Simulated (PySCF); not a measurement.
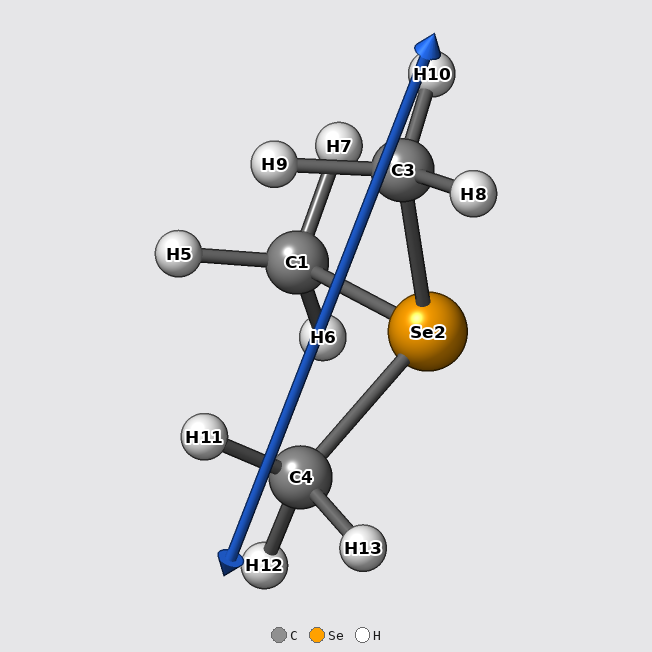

The double arrow shows the direction of the transition dipole to excited singlet state 2 (its length means nothing). Charge +1, singlet. Geometry: a distorted geometry made from a computed GFN2-xTB structure, not a minimum. Level of theory: TDDFT ωB97X-D/def2-SVPD, vertical, gas phase, core orbitals frozen in the response (PySCF 2.14.0).

Where does the transition lie, and how strong is it?

Answer. 8.12 eV (153 nm), oscillator strength 0.093, mainly HOMO → LUMO+1 (weight 0.81); transition dipole 1.74 D.

Time and hardware: the TDDFT wB97X-D/def2-SVPD run behind this (13 atoms in its input) took 25 s on one thread (processor not recorded).
